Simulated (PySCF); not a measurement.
NMR shielding calculation, with input and output: C4H7BrSi

- system: C4H7BrSi
- method: GIAO PBE0/pcSseg-1 NMR shielding, non-relativistic, gas phase (PySCF 2.14.0)

The geometry comes from this level: GFN2-xTB, coordinate held. Figures and captions count atoms from 1; the log counts them from 0 in places.

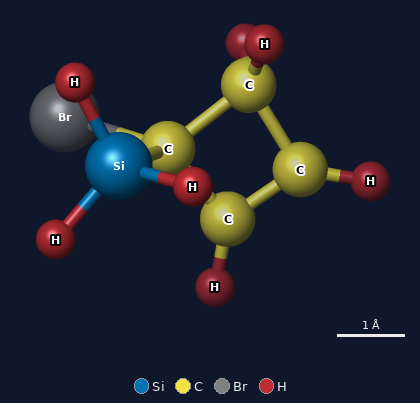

Figure 1. The structure as given in the input (ball-and-stick view, seen at a tilt). Bond lengths as drawn: Br–C 1.99 Å, C–C 1.33 to 1.55 Å, C–H 1.07 to 1.09 Å, C–Si 1.91 Å and H–Si 1.46 Å.

Input file
```
{"job": {"kind": "nmr", "xc": "PBE0", "basis": "pcSseg-1", "every": 1, "pop": false}, "charge": 0, "multiplicity": 1}
Si    -1.763530    -0.214278     0.411055
C     -0.134363     0.115516    -0.523422
Br    -0.678312     0.834066    -2.301253
C      0.872174    -0.978194    -0.551388
C      1.660828    -0.361771     0.331302
C      0.949704     0.953963     0.203431
H     -2.497906    -1.212317    -0.359759
H     -2.468686     1.062594     0.473302
H     -1.402858    -0.707072     1.740867
H      0.840015    -1.958178    -0.989801
H      2.551025    -0.634241     0.866188
H      1.455585     1.655369    -0.455491
H      0.644083     1.466208     1.117830
```

The first line tells a small driver script what to run in PySCF; the rest is the geometry in Å.

Run on 1 CPU thread, shared host.

Run as:
```bash
OMP_NUM_THREADS=1 python <driver script> task.json out
```

What the program printed
```
coarse grid: 51768 points
cycle   1  E = -3019.2739666757  dE = -5.124e-01  |g| = 7.161e-01  |ddm| = 3.424e+00
cycle   2  E = -3019.2806986031  dE = -6.732e-03  |g| = 4.006e-01  |ddm| = 5.269e-01
cycle   3  E = -3019.2975238972  dE = -1.683e-02  |g| = 1.341e-01  |ddm| = 3.651e-01
cycle   4  E = -3019.3015665406  dE = -4.043e-03  |g| = 3.042e-02  |ddm| = 1.666e-01
cycle   5  E = -3019.3017707932  dE = -2.043e-04  |g| = 1.299e-02  |ddm| = 4.280e-02
cycle   6  E = -3019.3018128918  dE = -4.210e-05  |g| = 1.380e-03  |ddm| = 1.163e-02
cycle   7  E = -3019.3018133009  dE = -4.091e-07  |g| = 7.072e-04  |ddm| = 2.626e-03
final grid: 107440 points
cycle   8  E = -3019.3017590391  dE =  1.510e-07  |g| = 1.104e-03  |ddm| = 3.107e-03
cycle   9  E = -3019.3017584645  dE =  5.746e-07  |g| = 1.863e-03  |ddm| = 3.097e-03
cycle  10  E = -3019.3017593597  dE = -8.952e-07  |g| = 1.163e-04  |ddm| = 1.911e-03
cycle  11  E = -3019.3017593629  dE = -3.179e-09  |g| = 2.504e-05  |ddm| = 1.275e-04
cycle  12  E = -3019.3017593630  dE = -1.546e-10  |g| = 4.524e-06  |ddm| = 2.483e-05
```

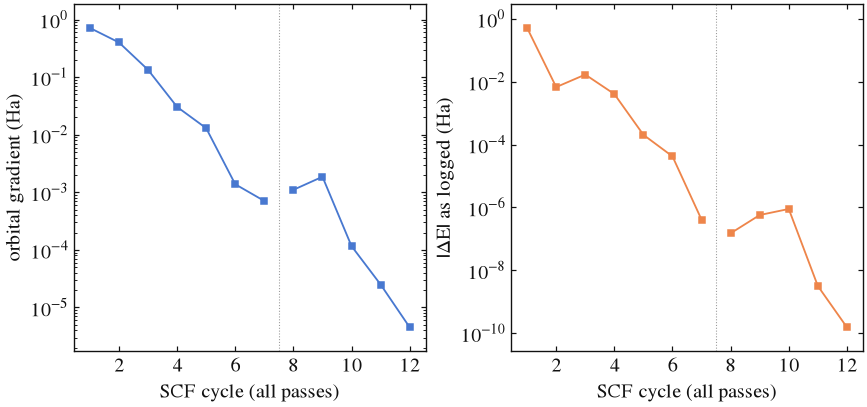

Figure 2. Convergence of the self-consistent field: orbital gradient and size of the energy change against the SCF cycle. The dotted line marks the change from a coarse to the final integration grid. The first 7 cycles use a coarse grid, the final grid takes over at cycle 8, and the field converges after 12 cycles in all.

```
converged SCF energy = -3019.3017593630

GIAO shielding tensors (ppm)
atom      isotropic    diamagn.    paramagn.     s11        s22        s33       span
  0 Si     396.186     878.791    -482.605    350.770    380.898    456.889    106.119
  1 C      129.269     248.069    -118.800     92.045    126.655    169.106     77.060
  2 Br    2084.688    3122.401   -1037.714   1638.429   1686.215   2929.420   1290.990
  3 C       31.421     252.171    -220.750    -68.660     28.858    134.067    202.728
  4 C       44.992     255.274    -210.282    -66.848     45.533    156.290    223.138
  5 C      136.170     247.577    -111.407    112.910    138.811    156.788     43.878
  6 H       27.348      28.508      -1.160     23.801     26.187     32.056      8.254
  7 H       27.286      28.488      -1.202     23.803     26.017     32.037      8.234
  8 H       27.747      28.588      -0.841     24.042     25.633     33.565      9.523
  9 H       25.147      31.818      -6.671     23.886     25.343     26.213      2.327
 10 H       25.354      31.479      -6.125     23.726     24.655     27.682      3.956
 11 H       28.212      29.504      -1.292     24.415     28.817     31.403      6.988
 12 H       28.621      29.877      -1.256     24.855     27.338     33.671      8.816
```

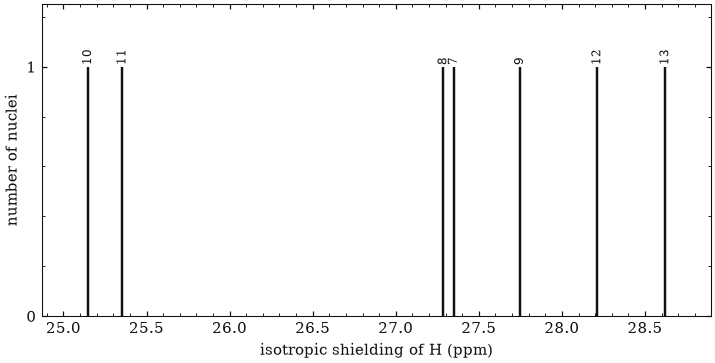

Figure 3. Isotropic shieldings of the hydrogen nuclei in this fixed geometry, labelled by atom number; shielding grows to the right, so chemical shift grows to the left. The least shielded is H10 (25.1 ppm), the most shielded H13 (28.6 ppm).

Summary

```csv
quantity,value
outcome,converged
total energy,−3019.301759 hartree
HOMO,−7.40 eV
LUMO,−0.56 eV
dipole moment,2.31 D
"isotropic shielding, Si",396.2 ppm
"isotropic shielding, C",31.4 to 136.2 ppm
"isotropic shielding, Br",2084.7 ppm
"isotropic shielding, H",25.1 to 28.6 ppm
wall time,21 s
peak memory,0.84 GiB
```

Notes

Spin–orbit coupling is left out, which matters for the heavy atoms.

Hardware used: one thread of Arm Neoverse V1. The machine was shared with other jobs.
